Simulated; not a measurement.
**Single-point calculation, with input and output: C7H16**

C7H16, SMILES CCCC(C)(C)C, computed with wPBEh/def2-mTZVP, UKS.

A bond length was changed on purpose from its optimised value.

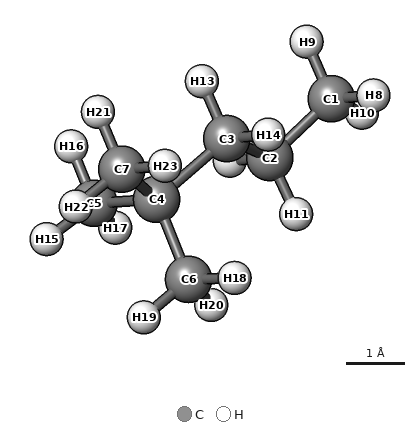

**Figure 1.** The input geometry (ball-and-stick view, seen at a tilt; atoms are numbered from 1 in the order of the input). Bond lengths as drawn: C–C 1.52 to 1.69 Å and C–H 1.09 to 1.10 Å.

### Key numbers

```csv
quantity,value
outcome,converged
total energy,−276.127961 hartree
basis functions,181
SCF solution under orbital rotations,stable
hardware,"4 threads of Intel Xeon @ 2.50GHz (Skylake/Cascade Lake), 32 GiB of memory available, shared host"
wall time,7.5 s (CPU time 27 s)
peak memory,0.87 GiB
```

### Input file
```yaml
crystal:
  periodic: [false, false, false]
  atoms:
    - {symbol: C, position_ang: [3.110037, 0.046944, 0.431685]}
    - {symbol: C, position_ang: [1.657607, -0.365766, 0.603325]}
    - {symbol: C, position_ang: [0.728377, 0.430294, -0.299375]}
    - {symbol: C, position_ang: [-0.920120, 0.073770, -0.211440]}
    - {symbol: C, position_ang: [-1.182380, -1.379530, -0.598500]}
    - {symbol: C, position_ang: [-1.457040, 0.332540, 1.194060]}
    - {symbol: C, position_ang: [-1.650920, 0.985400, -1.194110]}
    - {symbol: H, position_ang: [3.249087, 1.105714, 0.668305]}
    - {symbol: H, position_ang: [3.443267, -0.104676, -0.598985]}
    - {symbol: H, position_ang: [3.771847, -0.528716, 1.082905]}
    - {symbol: H, position_ang: [1.366767, -0.232786, 1.650225]}
    - {symbol: H, position_ang: [1.559667, -1.435206, 0.391275]}
    - {symbol: H, position_ang: [1.051447, 0.296264, -1.340085]}
    - {symbol: H, position_ang: [0.858587, 1.498444, -0.081385]}
    - {symbol: H, position_ang: [-2.256500, -1.584300, -0.617500]}
    - {symbol: H, position_ang: [-0.783070, -1.599200, -1.593110]}
    - {symbol: H, position_ang: [-0.727860, -2.076870, 0.108870]}
    - {symbol: H, position_ang: [-1.258080, 1.361800, 1.507090]}
    - {symbol: H, position_ang: [-2.539070, 0.177110, 1.226720]}
    - {symbol: H, position_ang: [-1.007000, -0.336870, 1.930670]}
    - {symbol: H, position_ang: [-1.296600, 0.824970, -2.216480]}
    - {symbol: H, position_ang: [-2.727980, 0.796150, -1.178390]}
    - {symbol: H, position_ang: [-1.491300, 2.038660, -0.945730]}
basis:
  gaussian: {orbitals: def2-mTZVP}
magnetization: {spin_polarized: true}
hamiltonian: {xc: {name: wPBEh}}
```

Launch command:
```bash
dft run run.yaml --threads 4 --pin off --max-ram 12180MiB --events-out events.jsonl --progress --plain --runs-dir runs
```

### Log
```
Functional definition: wPBEh
  name "wPBEh"
  parameter a = 0.25
  parameter omega = 0.11/bohr
  exchange = wpbe_x - a*pbe_x_sr(omega) + a*exact_x_sr(omega)
  correlation = pbe_c
1992 factors; their error is unknown
181 factors; integrals over basis functions are off by at most 2.5e-7 eV
mean field evaluation 1: about -7494.2750 eV, gradient 6.4e1 eV
mean field evaluation 2: about -7479.5126 eV, gradient 8.1e1 eV
mean field evaluation 4: about -7513.8057 eV, gradient 4.8e0 eV
mean field evaluation 8: about -7513.9342 eV, gradient 4.2e-2 eV
mean field evaluation 16: about -7513.8245 eV, gradient 1.9e-4 eV
mean field -7513.82454759 eV, -276.1279590706 hartree, gradient 1.2e-5 eV, S^2 0.000000; 0 other end points of the search recorded, 0 dependent functions left out
reference -7513.82460623 eV, -276.1279612257 hartree; 29, 29 occupied and 152, 152 virtual orbitals, 1992 factors
Total energy: -7513.82460623 eV, -276.1279612257 hartree
```
